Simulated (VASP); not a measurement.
# Mg3W7: core-level shifts, part 2 of 4

Wanted: the chemical shifts that photoemission would resolve in Mg3W7.

VASP 6.6.1, plane waves and PAW; the level of theory is named at each step.

So far: Set-up; Relaxation.

## 2. Relaxation (continued)

Level of this step: PBE; plane waves and PAW (Mg, W) (VASP).

Step by step:

```
step  energy less that of the first step (eV)  largest force (eV/Å)
   1                                   0.0000                3.5562
   2                                  -1.3989                1.0895
   3                                  -1.4858                0.6413
   4                                  -1.6619                0.3629
   5                                  -1.7029                0.3184
   6                                  -1.7441                0.2465
   7                                  -1.7477                0.3375
   8                                  -1.7702                0.1154
   9                                  -1.7751                0.0353
```

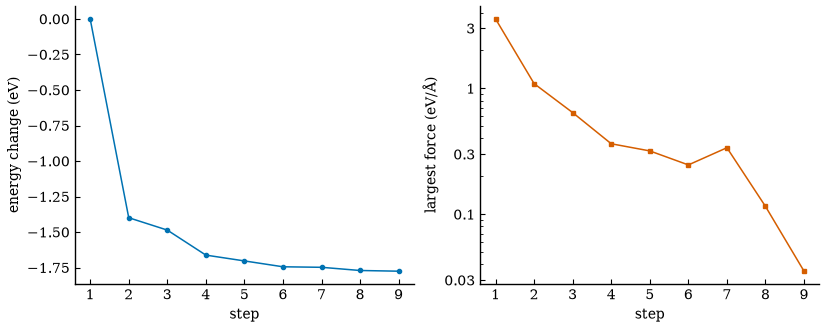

Energy and largest force along the relaxation.

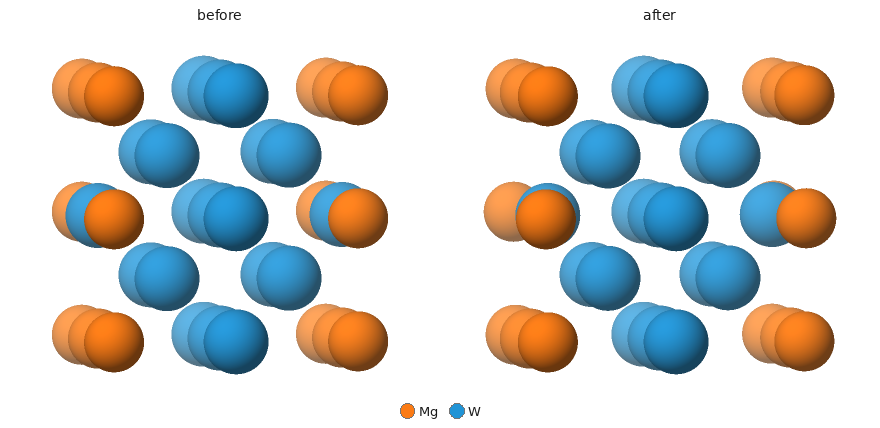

The structure before and after the relaxation, drawn at the same scale.

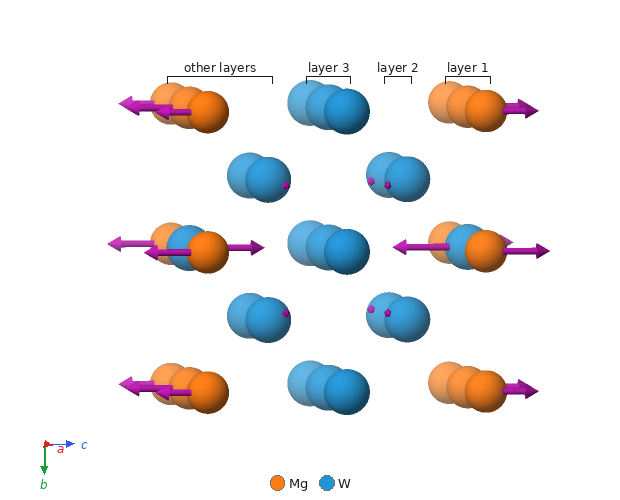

Displacements in the relaxation, exaggerated; the longest in the cell stands for 0.26 Å. Some periodic images of atoms are drawn too.

The atoms that moved most (Å):

```
atom     dx     dy      dz  length
 W20  0.000  0.000   0.255   0.255
  W7  0.000  0.000  -0.255   0.255
 Mg3  0.000  0.000   0.212   0.212
 Mg2  0.000  0.000   0.212   0.212
 Mg6  0.000  0.000  -0.212   0.212
 Mg5  0.000  0.000  -0.212   0.212
 Mg1  0.000  0.000   0.161   0.161
 Mg4  0.000  0.000  -0.161   0.161
```

The relaxed structure:

```cif
data_structure
_symmetry_space_group_name_H-M 'P 1'
_symmetry_Int_Tables_number 1
_cell_length_a 6.3400
_cell_length_b 6.3400
_cell_length_c 20.3400
_cell_angle_alpha 90.000
_cell_angle_beta 90.000
_cell_angle_gamma 90.000
_cell_volume 817.58
loop_
_atom_site_label
_atom_site_type_symbol
_atom_site_fract_x
_atom_site_fract_y
_atom_site_fract_z
_atom_site_occupancy
Mg1 Mg 0.00000 0.00000 0.66377 1
Mg2 Mg 0.50000 0.00000 0.66625 1
Mg3 Mg 0.00000 0.50000 0.66625 1
Mg4 Mg 0.00000 0.00000 0.33623 1
Mg5 Mg 0.50000 0.00000 0.33375 1
Mg6 Mg 0.00000 0.50000 0.33375 1
W7 W 0.50000 0.50000 0.64330 1
W8 W 0.25139 0.25139 0.57661 1
W9 W 0.74861 0.25139 0.57661 1
W10 W 0.25139 0.74861 0.57661 1
W11 W 0.74861 0.74861 0.57661 1
W12 W 0.00000 0.00000 0.50000 1
W13 W 0.50000 0.00000 0.50000 1
W14 W 0.00000 0.50000 0.50000 1
W15 W 0.50000 0.50000 0.50000 1
W16 W 0.25139 0.25139 0.42339 1
W17 W 0.74861 0.25139 0.42339 1
W18 W 0.25139 0.74861 0.42339 1
W19 W 0.74861 0.74861 0.42339 1
W20 W 0.50000 0.50000 0.35670 1
```

This step gave:

```yaml
free_energy_toten: -180.1562 eV
energy_at_zero_smearing: -180.1327 eV
fermi_energy: 0.6991 eV
```

The forces on the free atoms are under 0.05 eV/Å.

## 3. Initial state

The cell without a hole gives, with ICORELEVEL = 1, the Kohn-Sham core levels of the initial state.

Contents of INCAR:

```
SYSTEM = Mg3W7
PREC = Normal
ENCUT = 330
EDIFF = 1E-05
NELM = 120
ISMEAR = 0
SIGMA = 0.1
LREAL = Auto
ALGO = Fast
GGA = PE
NBANDS = 68
LASPH = .TRUE.
LORBIT = 11
LWAVE = .FALSE.
LCHARG = .FALSE.
NCORE = 8
ICORELEVEL = 1
ISIF = 0
LVHAR = .TRUE.
```

Contents of POSCAR:

```
Mg3W7
1.0
    6.3400000000      0.0000000000      0.0000000000
    0.0000000000      6.3400000000      0.0000000000
    0.0000000000      0.0000000000     20.3400000000
Mg W
6 14
Direct
    0.0000000000      0.0000000000      0.6637743915
    0.5000000000      0.0000000000      0.6662510942
    0.0000000000      0.5000000000      0.6662510942
    0.0000000000      0.0000000000      0.3362256085
    0.5000000000      0.0000000000      0.3337489058
    0.0000000000      0.5000000000      0.3337489058
    0.5000000000      0.5000000000      0.6432997248
    0.2513891473      0.2513891473      0.5766072295
    0.7486108527      0.2513891473      0.5766072295
    0.2513891473      0.7486108527      0.5766072295
    0.7486108527      0.7486108527      0.5766072295
    0.0000000000      0.0000000000      0.5000000000
    0.5000000000      0.0000000000      0.5000000000
    0.0000000000      0.5000000000      0.5000000000
    0.5000000000      0.5000000000      0.5000000000
    0.2513891473      0.2513891473      0.4233927705
    0.7486108527      0.2513891473      0.4233927705
    0.2513891473      0.7486108527      0.4233927705
    0.7486108527      0.7486108527      0.4233927705
    0.5000000000      0.5000000000      0.3567002752
```

Contents of KPOINTS:

```
Automatic mesh
0
Gamma
3 3 1
0 0 0
```

The projector-augmented-wave data sets are Mg and W (PBE family, release 64).

On the command line:

```bash
> mpirun -np 8 vasp_std
```

The log of the run:

```text
[banner, memory and clock lines left out]
running    8 mpi-ranks, on    1 nodes
 distrk:  each k-point on    8 cores,    1 groups
 distr:  one band on    8 cores,    1 groups

 POSCAR found type information on POSCAR MgW
 POSCAR found :  2 types and      20 ions
 [... a notice as in an earlier step ...]

 LDA part: xc-table for (Slater+PW92), standard interpolation
 POSCAR, INCAR and KPOINTS ok, starting setup
 FFT: planning ... GRIDC
 FFT: planning ... GRID_SOFT
 FFT: planning ... GRID
 WAVECAR not read
 entering main loop
       N       E                     dE             d eps       ncg     rms          rms(c)
DAV:   1     0.350488383369E+03    0.35049E+03   -0.26157E+04   408   0.765E+02
DAV:   2    -0.130381855071E+03   -0.48087E+03   -0.44346E+03   584   0.182E+02
DAV:   3    -0.190628577492E+03   -0.60247E+02   -0.57253E+02   504   0.645E+01
DAV:   4    -0.194607735639E+03   -0.39792E+01   -0.39119E+01   592   0.161E+01
DAV:   5    -0.194801217089E+03   -0.19348E+00   -0.19248E+00   688   0.359E+00    0.712E+01
RMM:   6    -0.184487871426E+03    0.10313E+02   -0.25241E+01   482   0.112E+01    0.326E+01
RMM:   7    -0.184293108906E+03    0.19476E+00   -0.24329E+01   494   0.133E+01    0.140E+01
RMM:   8    -0.179813864485E+03    0.44792E+01   -0.92520E+00   469   0.934E+00    0.470E+00
RMM:   9    -0.180189038977E+03   -0.37517E+00   -0.46995E+00   581   0.454E+00    0.232E+00
RMM:  10    -0.180184725948E+03    0.43130E-02   -0.55265E-01   602   0.179E+00    0.200E+00
RMM:  11    -0.180156609306E+03    0.28117E-01   -0.14119E-01   548   0.853E-01    0.184E+00
RMM:  12    -0.180155699677E+03    0.90963E-03   -0.58098E-02   534   0.609E-01    0.955E-01
RMM:  13    -0.180156376455E+03   -0.67678E-03   -0.17253E-02   557   0.328E-01    0.664E-01
RMM:  14    -0.180155984366E+03    0.39209E-03   -0.46582E-03   612   0.152E-01    0.589E-01
RMM:  15    -0.180155901412E+03    0.82955E-04   -0.43534E-03   560   0.139E-01    0.265E-01
RMM:  16    -0.180155919651E+03   -0.18239E-04   -0.24096E-03   603   0.958E-02    0.106E-01
RMM:  17    -0.180155712902E+03    0.20675E-03   -0.30851E-04   553   0.451E-02    0.798E-02
RMM:  18    -0.180155753826E+03   -0.40924E-04   -0.16170E-03   614   0.757E-02    0.105E-01
RMM:  19    -0.180155471593E+03    0.28223E-03   -0.27156E-04   505   0.455E-02    0.264E-02
RMM:  20    -0.180155607321E+03   -0.13573E-03   -0.16065E-04   538   0.255E-02    0.301E-02
RMM:  21    -0.180155788162E+03   -0.18084E-03   -0.10688E-04   482   0.217E-02    0.251E-02
RMM:  22    -0.180155973622E+03   -0.18546E-03   -0.25709E-05   377   0.150E-02    0.109E-02
RMM:  23    -0.180156113957E+03   -0.14033E-03   -0.17537E-05   358   0.978E-03    0.712E-03
RMM:  24    -0.180156160354E+03   -0.46397E-04   -0.64854E-06   322   0.704E-03    0.658E-03
RMM:  25    -0.180156168266E+03   -0.79122E-05   -0.20484E-06   253   0.422E-03
   1 F= -.18015617E+03 E0= -.18013272E+03  d E =-.468895E-01
```

Wall time 26 s (8 MPI ranks of AMD EPYC 7R13 (Zen 3), shared host); peak memory 0.86 GiB; 2.6 min of CPU time.

Parts of OUTCAR (step 3):

```text
The static configuration has the point symmetry D_4h.

 Found      3 irreducible k-points:

   NELECT =      96.0000    total number of electrons

 the core state eigenenergies are
   1-  1s  -1254.3077  2s    -74.8078  2p    -41.5592
   2-  1s  -1254.3013  2s    -74.7665  2p    -41.5187
   3-  1s  -1254.3013  2s    -74.7665  2p    -41.5187
   4-  1s  -1254.3077  2s    -74.8078  2p    -41.5592
   5-  1s  -1254.3013  2s    -74.7665  2p    -41.5187
   6-  1s  -1254.3013  2s    -74.7665  2p    -41.5187
   7-  1s -69461.9996  2s -11982.7659  2p -10476.3601  3s  -2755.4956  3p  -2309.6078
       3d  -1797.5628  4s   -563.9892  4p   -417.7746  4d   -232.6525  4f    -27.5442
       5s    -73.2097  5p    -37.4094
   8-  1s -69462.0912  2s -11982.8719  2p -10476.4656  3s  -2755.5853  3p  -2309.6973
       3d  -1797.6561  4s   -564.0513  4p   -417.8339  4d   -232.7092  4f    -27.5904
       5s    -73.2025  5p    -37.3666
   9-  1s -69462.0912  2s -11982.8719  2p -10476.4656  3s  -2755.5853  3p  -2309.6973
       3d  -1797.6561  4s   -564.0513  4p   -417.8339  4d   -232.7092  4f    -27.5904
       5s    -73.2025  5p    -37.3666
  10-  1s -69462.0912  2s -11982.8719  2p -10476.4656  3s  -2755.5853  3p  -2309.6973
       3d  -1797.6561  4s   -564.0513  4p   -417.8339  4d   -232.7092  4f    -27.5904
       5s    -73.2025  5p    -37.3666
  11-  1s -69462.0912  2s -11982.8719  2p -10476.4656  3s  -2755.5853  3p  -2309.6973
       3d  -1797.6561  4s   -564.0513  4p   -417.8339  4d   -232.7092  4f    -27.5904
       5s    -73.2025  5p    -37.3666
  12-  1s -69462.1608  2s -11982.9526  2p -10476.5458  3s  -2755.6664  3p  -2309.7784
       3d  -1797.7378  4s   -564.1335  4p   -417.9163  4d   -232.7924  4f    -27.6745
       5s    -73.2892  5p    -37.4555
  13-  1s -69461.9095  2s -11982.7139  2p -10476.3058  3s  -2755.4407  3p  -2309.5527
       3d  -1797.5107  4s   -563.9272  4p   -417.7121  4d   -232.5907  4f    -27.4809
       5s    -73.1326  5p    -37.3176
  14-  1s -69461.9095  2s -11982.7139  2p -10476.3058  3s  -2755.4407  3p  -2309.5527
       3d  -1797.5107  4s   -563.9272  4p   -417.7121  4d   -232.5907  4f    -27.4809
       5s    -73.1326  5p    -37.3176
  15-  1s -69461.9678  2s -11982.7816  2p -10476.3725  3s  -2755.5181  3p  -2309.6301
       3d  -1797.5872  4s   -564.0190  4p   -417.8053  4d   -232.6858  4f    -27.5820
       5s    -73.2616  5p    -37.4613
  16-  1s -69462.0912  2s -11982.8719  2p -10476.4656  3s  -2755.5853  3p  -2309.6973
       3d  -1797.6561  4s   -564.0513  4p   -417.8339  4d   -232.7092  4f    -27.5904
       5s    -73.2025  5p    -37.3666
  17-  1s -69462.0912  2s -11982.8719  2p -10476.4656  3s  -2755.5853  3p  -2309.6973
       3d  -1797.6561  4s   -564.0513  4p   -417.8339  4d   -232.7092  4f    -27.5904
       5s    -73.2025  5p    -37.3666
[...]
3d  -1797.5628  4s   -563.9892  4p   -417.7746  4d   -232.6525  4f    -27.5442
       5s    -73.2097  5p    -37.4094

 E-fermi :   0.7001

 k-point     1 :       0.0000    0.0000    0.0000
  band No.  band energies     occupation
    ...
     40      -0.0879      2.00000
     41      -0.0879      2.00000
     42       0.2678      2.00000
     43       0.2678      2.00000
     44       0.6261      1.70479
     45       0.7516      0.46659
     46       0.7516      0.46659
     47       0.9081      0.00327
     48       0.9081      0.00327
     49       0.9572      0.00028
    ...

 k-point     2 :       0.3333    0.0000    0.0000
  band No.  band energies     occupation
    ...
     44       0.0777      2.00000
     45       0.1449      2.00000
     46       0.1771      2.00000
     47       0.2726      2.00000
     48       0.5929      1.87056
     49       0.9969      0.00003
     50       1.0131      0.00001
     51       1.0828      0.00000
     52       1.1841      0.00000
     53       1.3143      0.00000
    ...

 POSITION                                       TOTAL-FORCE (eV/Angst)
 -----------------------------------------------------------------------------------
      0.00000      0.00000     13.50117        -0.000000     -0.000000      0.035591
      3.17000      0.00000     13.55155        -0.000000     -0.000000     -0.000554
      0.00000      3.17000     13.55155        -0.000000      0.000000     -0.000554
      0.00000      0.00000      6.83883        -0.000000     -0.000000     -0.035591
      3.17000      0.00000      6.78845        -0.000000     -0.000000      0.000554
      0.00000      3.17000      6.78845        -0.000000     -0.000000      0.000554
      3.17000      3.17000     13.08472        -0.000000      0.000000     -0.026581
      1.59381      1.59381     11.72819         0.021253      0.021253     -0.014873
      4.74619      1.59381     11.72819        -0.021253      0.021253     -0.014873
      1.59381      4.74619     11.72819         0.021253     -0.021253     -0.014873
      4.74619      4.74619     11.72819        -0.021253     -0.021253     -0.014873
      0.00000      0.00000     10.17000        -0.000000     -0.000000      0.000000
      3.17000      0.00000     10.17000        -0.000000     -0.000000      0.000000
      0.00000      3.17000     10.17000        -0.000000     -0.000000      0.000000
      3.17000      3.17000     10.17000        -0.000000     -0.000000      0.000000
      1.59381      1.59381      8.61181         0.021253      0.021253      0.014873
      4.74619      1.59381      8.61181        -0.021253      0.021253      0.014873
      1.59381      4.74619      8.61181         0.021253     -0.021253      0.014873
      4.74619      4.74619      8.61181        -0.021253     -0.021253      0.014873
      3.17000      3.17000      7.25528        -0.000000      0.000000      0.026581
 -----------------------------------------------------------------------------------
    total drift:                                0.000000      0.000000     -0.000000

  FREE ENERGIE OF THE ION-ELECTRON SYSTEM (eV)
  ---------------------------------------------------
  free  energy   TOTEN  =      -180.1561682658 eV

  energy  without entropy=     -180.1092787807  energy(sigma->0) =     -180.13272352

 total charge
# of ion       s       p       d       tot
------------------------------------------
    1        0.213   0.146   0.022   0.382
    2        0.211   0.142   0.021   0.373
    3        0.211   0.142   0.021   0.373
    4        0.213   0.146   0.022   0.382
    5        0.211   0.142   0.021   0.373
    6        0.211   0.142   0.021   0.373
    7        0.725   0.457   4.183   5.366
    8        0.654   0.608   4.155   5.417
    9        0.654   0.608   4.155   5.417
   10        0.654   0.608   4.155   5.417
   11        0.654   0.608   4.155   5.417
   12        0.686   0.643   4.192   5.521
   13        0.692   0.687   4.231   5.610
   14        0.692   0.687   4.231   5.610
   15        0.685   0.732   4.271   5.687
   16        0.654   0.608   4.155   5.417
   17        0.654   0.608   4.155   5.417
   18        0.654   0.608   4.155   5.417
   19        0.654   0.608   4.155   5.417
   20        0.725   0.457   4.183   5.366
--------------------------------------------------
tot         10.707   9.390  58.657  78.755

[... 7 parts as in an earlier step ...]

[... 2 further parts left out ...]
```

These are scalar-relativistic Kohn-Sham levels of the ground state, with no core hole, so they are not binding energies.

This step gave:

- Fermi energy: 0.7001 eV

The two shallowest core shells; atoms whose shallowest level rounds to another's at 0.01 eV are left out. Core levels, by row:

```
atom  shell  level below the Fermi level (eV)
 Mg1     2s                             75.51
 Mg1     2p                             42.26
 Mg2     2s                             75.47
 Mg2     2p                             42.22
  W7     5p                             38.11
  W7     4f                             28.24
  W8     5p                             38.07
  W8     4f                             28.29
 W12     5p                             38.16
 W12     4f                             28.37
 W13     5p                             38.02
 W13     4f                             28.18
 W15     5p                             38.16
 W15     4f                             28.28
```

[end of part 2 of 4]

[Lines on the potential files, build, host, timing and source positions are cut from VASP's logs without a mark.]

[Logs are printed without paths, hosts, clocks, repeated set-up lines and the standing remarks that a program may print on its own settings, such as how far it seeks lower states.]

[Hosts, paths, dates, database ids (printed as entryN), source tags and the programs' standing remarks are cut or masked in the printed files.]
